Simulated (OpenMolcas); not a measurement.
# One shape, several levels: HfHCl3O (SMILES Cl[Hf](Cl)(Cl)O)

We compute a comparison of 3 runs (BHLYP/def2-SVP, SVWN5/def2-SVP, revPBE/def2-SVP) of HfHCl3O. 

The calculation is run with OpenMolcas 26.06.

## Step 1: Starting point

The species is HfHCl3O (6 atoms), meant as a singlet with charge 0. SMILES: `Cl[Hf](Cl)(Cl)O`. One bond was lengthened or shortened from a relaxed shape.

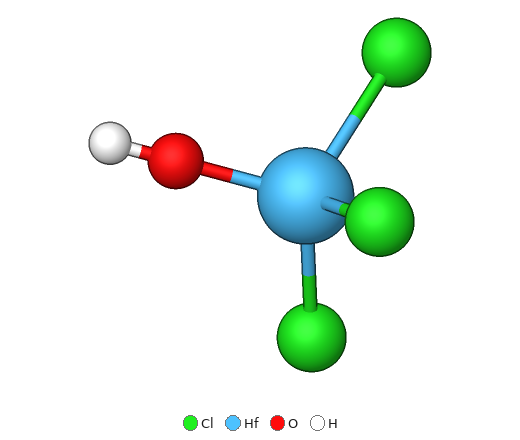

Viewed from a chosen angle; chlorine green, hafnium blue, oxygen red, hydrogen white.

## Step 2: The energy at BHLYP/def2-SVP (core potential) (run 1)

Input file input.xyz:

```xyz
6

Cl     1.011720    -0.063626    -2.657942
Hf    -0.022850    -0.350510    -0.194310
Cl    -2.262380    -0.999350    -0.349730
Cl     1.185990    -1.965090     0.985740
O      0.084060     1.291990     0.717110
H      0.138420     2.124020     1.177740
```

Input file mol.input:

```
&GATEWAY
BasLib
$CurrDir
Coord
input.xyz
Basis
def2-SVP
Group
NoSym
&SEWARD
GridInput
Grid=UltraFine
End of Grid
&SCF
KSDFT
HYB_GGA_XC_BHANDHLYP
Thresholds
1e-10 1e-07 1e-07 1e-05
PrOrbitals
1
```

The basis set def2-SVP is read from a file made from the Basis Set Exchange's data (not shown).

On the command line:

```bash
$ export MOLCAS_MEM=1860
$ pymolcas mol.input > mol.log
```

Output:

```text
--- Start Module: gateway ---
[...]
--- Stop Module: gateway /rc=_RC_ALL_IS_WELL_ ---
--- Start Module: seward ---
[...]
      Basis functions          105
--- Stop Module: seward /rc=_RC_ALL_IS_WELL_ ---
[...]
--- Start Module: scf ---
[...]
       Convergence after  15 Iterations
[...]
::    Total KS-DFT energy                           -1504.1094028544
[...]
      Total spin, S                                     0.0000000000
[...]
      Total electronic charge=   72.000000
      Total            charge=   -0.000000
[...]
      Dipole Moment (debye):
      Origin of the operator (angstrom)=   -0.0162   -0.4842   -0.3081
                   X= -5.9710E-01               Y=  2.3438E+00               Z=  3.2349E+00           Total=  4.0391E+00
      Quadrupole Moment (debye*angstrom):
[...]
--- Stop Module: scf /rc=_RC_ALL_IS_WELL_ ---
[...]
```

Wall time 55 s (1 thread of AMD EPYC (Zen 3), shared host); peak memory 0.6 GiB.

## Step 3: The energy at SVWN5/def2-SVP (core potential) (run 2)

Input file job.input:

```
>>> EXPORT MOLCAS_PRINT=2
&GATEWAY
BASLIB = $CurrDir
COORD
6
bohr
Cl     1.91187371    -0.12023571    -5.02278244
Hf    -0.04318024    -0.66236790    -0.36719268
Cl    -4.27527859    -1.88849780    -0.66089392
Cl     2.24119629    -3.71348191     1.86277863
O      0.15885038     2.44150726     1.35514150
H      0.26157589     4.01381608     2.22560605
BASIS = def2-SVP
GROUP = NoSym
&SEWARD
GRIDINPUT
Grid=UltraFine
End of Grid
&SCF
KSDFT = SVWN5
THRESHOLDS = 1e-10 1e-07 1e-07 1e-05
PRORBITALS = 1 2
```

The basis set def2-SVP is read from a file made from the Basis Set Exchange's data (not shown).

On the command line:

```bash
$ export MOLCAS_MEM=1860
$ pymolcas job.input > job.log
```

Output:

```text
--- Start Module: gateway ---
[...]
--- Stop Module: gateway /rc=_RC_ALL_IS_WELL_ ---
--- Start Module: seward ---
[...]
      Basis functions          105
--- Stop Module: seward /rc=_RC_ALL_IS_WELL_ ---
[...]
--- Start Module: scf ---
[...]
       Convergence after  21 Iterations
[...]
::    Total KS-DFT energy                           -1499.1526545796
[...]
      Total spin, S                                     0.0000000000
[...]
      Total electronic charge=   72.000000
      Total            charge=   -0.000000
[...]
      Dipole Moment (debye):
      Origin of the operator (angstrom)=   -0.0162   -0.4842   -0.3081
                   X= -4.9787E-01               Y=  2.3508E+00               Z=  2.9838E+00           Total=  3.8311E+00
      Quadrupole Moment (debye*angstrom):
[...]
--- Stop Module: scf /rc=_RC_ALL_IS_WELL_ ---
[...]
```

Run time: 55 s. Hardware: 1 thread of AMD EPYC (Zen 3), shared host; peak memory 0.6 GiB.

## Step 4: A single-point energy at revPBE/def2-SVP (core potential) (run 3)

Input file mol.xyz:

```xyz
6

Cl     1.011720    -0.063626    -2.657942
Hf    -0.022850    -0.350510    -0.194310
Cl    -2.262380    -0.999350    -0.349730
Cl     1.185990    -1.965090     0.985740
O      0.084060     1.291990     0.717110
H      0.138420     2.124020     1.177740
```

Input file calc.input:

```
&gateway
 baslib
 $CurrDir
 coord
 mol.xyz
 basis
 def2-SVP
 group
 NoSym

&seward
 gridinput
 Grid=UltraFine
 End of Grid

&scf
 ksdft
 revPBE
 thresholds
 1e-10 1e-07 1e-07 1e-05
 prorbitals
 1 1
```

The basis set def2-SVP is read from a file made from the Basis Set Exchange's data (not shown).

On the command line:

```bash
$ export MOLCAS_MEM=1860
$ pymolcas calc.input > calc.log
```

Output:

```text
--- Start Module: gateway ---
[...]
--- Stop Module: gateway /rc=_RC_ALL_IS_WELL_ ---
--- Start Module: seward ---
[...]
      Basis functions          105
--- Stop Module: seward /rc=_RC_ALL_IS_WELL_ ---
[...]
--- Start Module: scf ---
[...]
       Convergence after  22 Iterations
[...]
::    Total KS-DFT energy                           -1504.0186591293
[...]
      Total spin, S                                     0.0000000000
[...]
      Total electronic charge=   72.000000
      Total            charge=   -0.000000
[...]
      Dipole Moment (debye):
      Origin of the operator (angstrom)=   -0.0162   -0.4842   -0.3081
                   X= -5.2515E-01               Y=  2.3597E+00               Z=  3.0608E+00           Total=  3.9003E+00
      Quadrupole Moment (debye*angstrom):
[...]
 ###    WARNING: RunFile label System BitSwitch                              ###
 ###    was used       46 times                                              ###
 ###############################################################################
--- Stop Module: scf /rc=_RC_ALL_IS_WELL_ ---
[...]
```

Run time: 67 s. Hardware: 1 thread of AMD EPYC (Zen 3), shared host; peak memory 0.6 GiB.

## Step 5: Overview of the runs

| run | level | energy (Eh) | dipole moment (D) | HOMO energy (eV) | LUMO energy (eV) | wall time |
| --- | --- | --- | --- | --- | --- | --- |
| 1 | BHLYP/def2-SVP (core potential) | -1504.109403 | 4.04 | -9.65 | -1.00 | 55 s |
| 2 | SVWN5/def2-SVP (core potential) | -1499.152655 | 3.83 | -7.18 | -2.84 | 55 s |
| 3 | revPBE/def2-SVP (core potential) | -1504.018659 | 3.90 | -7.01 | -2.62 | 67 s |

## Step 6: Summary of results

| quantity | value |
| --- | --- |
| run 3: total energy | -1504.01866 Eh |
| run 3: dipole moment | 3.90 D |
| run 3: HOMO energy | -7.01 eV |
| run 3: LUMO energy | -2.62 eV |
| run 3: HOMO–LUMO gap | 4.39 eV |

What this shows: The dipole moment (its size) runs from 3.83 D (SVWN5/def2-SVP) to 4.04 D (BHLYP/def2-SVP). The HOMO–LUMO gap runs from 4.34 eV (SVWN5/def2-SVP) to 8.65 eV (BHLYP/def2-SVP). Totals of different functionals can't be ranked against each other. All runs together took 3 min, the longest 67 s.
